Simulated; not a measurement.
**Two runs on H2**

System: H2.
Method of run A: RKS PBE-D4/def2-TZVPPD.

The geometry comes from this level: PBE0-D4/def2-TZVP. Text and figures count atoms from 1; the logs count them from 0 in places.

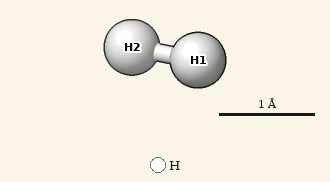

The structure as given in the input (ball-and-stick view, seen at a tilt; atoms are numbered from 1 in the order of the input).

**The input, run A**
```yaml
crystal:
  periodic: [false, false, false]
  atoms:
    - {symbol: H, position_ang: [-0.149363, 0.155553, -1.777686]}
    - {symbol: H, position_ang: [-0.124090, -0.056059, -2.494342]}
basis:
  gaussian: {orbitals: "def2-TZVPPD.json"}
hamiltonian: {xc: pbe, dispersion: d4}
```

Command:
```bash
dft run in.yaml --threads 2 --pin off --events-out ev --progress --plain --max-ram 5222MiB
```

Hardware: 2 threads of Arm Neoverse V1, 23 GiB of memory available, shared host.

**Output (run A)**
```
Functional definition: PBE
  parameter kappa = 0.804
  parameter beta = 0.06672455060314922
  exchange = pbe_x(kappa = kappa, mu = beta*pi^2/3)
  correlation = pbe_c(beta = beta)
118 factors; their error is unknown
mean field evaluation 1: about -31.4093 eV, gradient 9.4e0 eV
mean field evaluation 2: about -31.6956 eV, gradient 3.2e0 eV
mean field evaluation 4: about -31.7365 eV, gradient 5.0e-2 eV
mean field evaluation 8: about -31.7325 eV, gradient 3.3e-3 eV
mean field -31.73250671 eV, -1.1661481126 hartree, gradient 1.3e-5 eV, S^2 0.000000; 0 other end points of the search recorded, 0 dependent functions left out
reference -31.73252763 eV, -1.1661488812 hartree; 1, 1 occupied and 33, 33 virtual orbitals, 118 factors
Total energy: -31.73454750 eV, -1.1662231100 hartree
```

For run B the input was changed thus:
```diff
-    - {symbol: H, position_ang: [-0.149363, 0.155553, -1.777686]}
-    - {symbol: H, position_ang: [-0.124090, -0.056059, -2.494342]}
+    - {symbol: H, position_ang: [-0.149337, 0.155338, -1.778414]}
+    - {symbol: H, position_ang: [-0.124116, -0.055844, -2.493614]}
```

Predict how the results change.

The energy is the same within 0.01 kcal/mol.

**Output (run B)**
```
Functional definition: PBE
  parameter kappa = 0.804
  parameter beta = 0.06672455060314922
  exchange = pbe_x(kappa = kappa, mu = beta*pi^2/3)
  correlation = pbe_c(beta = beta)
118 factors; their error is unknown
mean field evaluation 1: about -31.4077 eV, gradient 9.4e0 eV
mean field evaluation 2: about -31.6952 eV, gradient 3.2e0 eV
mean field evaluation 4: about -31.7363 eV, gradient 5.1e-2 eV
mean field evaluation 8: about -31.7323 eV, gradient 3.2e-3 eV
mean field -31.73230084 eV, -1.1661405470 hartree, gradient 1.3e-5 eV, S^2 0.000000; 0 other end points of the search recorded, 0 dependent functions left out
reference -31.73232174 eV, -1.1661413149 hartree; 1, 1 occupied and 33, 33 virtual orbitals, 118 factors
Total energy: -31.73434096 eV, -1.1662155199 hartree
```

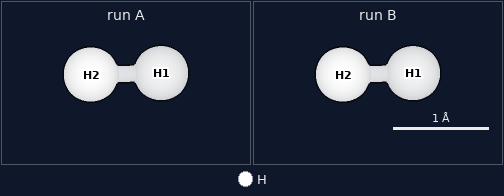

The two input geometries at one scale (ball-and-stick view, seen at a tilt). No atom moves by more than 0.005 Å after the best rigid fit.

**The two runs side by side**

| quantity | run A | run B |
| --- | --- | --- |
| outcome | converged | converged |
| total energy (hartree) | −1.166223 | −1.166216 |
| basis functions | 34 | 34 |

Time and hardware: two timed runs behind this (PBE-D4/def2-TZVPPD; inputs of 2 atoms) took 0.1 s of wall time each, on 2 threads of Arm Neoverse V1. The machines were shared, so the times are rough. The program was a development build.
